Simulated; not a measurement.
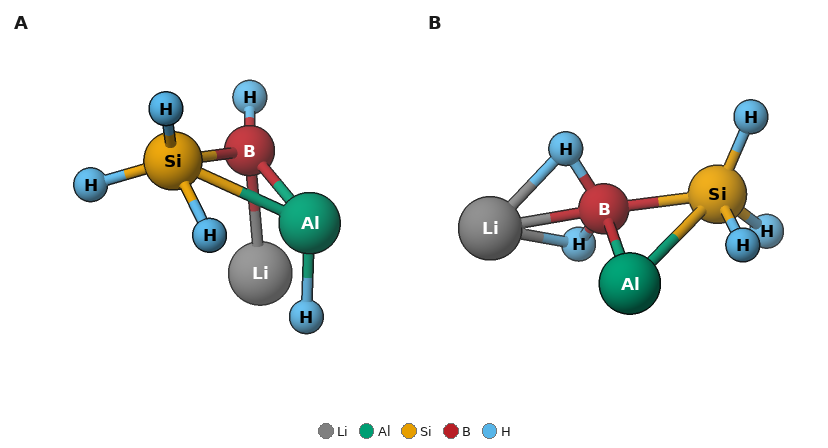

2 stationary structures of one formula. Geometries: PBE0-D4/def2-TZVP. Electronic energies: ωB97M-V/def2-TZVPP, without zero-point energy. No frequency run is at hand to confirm each as a minimum. Each is one conformer, not always the lowest.

> Which is lowest in energy, and by how much?

B is lowest; A lies 19.8 kcal/mol above it.

Of two timed runs behind this (wB97M-V/def2-TZVPP; inputs of 9 atoms), the shorter took 13 s of wall time and the longer 14 s, on 2 threads of Arm Neoverse V1. The hosts were shared with other jobs. The program was a development build.
